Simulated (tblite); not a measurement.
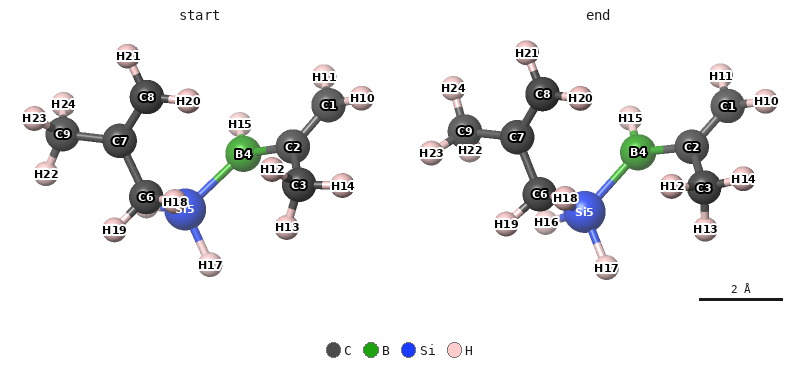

The structure of C7H15BSi before (left) and after (right) a relaxation, at one scale.

The picture is a ball-and-stick view, seen face on.

All numbers below come from GFN2-xTB geometry optimisation, gas phase (tblite). 

Question: What changed between the two?

Answer: After 123 geometry steps the energy has fallen by 6.80 kcal/mol. The atom that moves furthest after the best rigid fit is H22 (1.15 Å). By element the largest moves are H 1.15 Å, C 0.21 Å, Si 0.18 Å, B 0.17 Å. Among the contacts that change: Si5–C6 1.871 → 1.931 Å, C3–H12 1.117 → 1.089 Å, C2–B4 1.575 → 1.552 Å, C3–H13 1.109 → 1.089 Å. Bond angles that change, for instance: B4–Si5–H17 109.4° → 117.7°, B4–Si5–H16 109.0° → 116.4°, H16–Si5–H17 109.3° → 102.7°. Among other motions, groups turn about C7–C9 by about 55°, C2–C3 by about 25°. The run took 2.2 s on 1 thread of Arm Neoverse N1, with other jobs on the host.
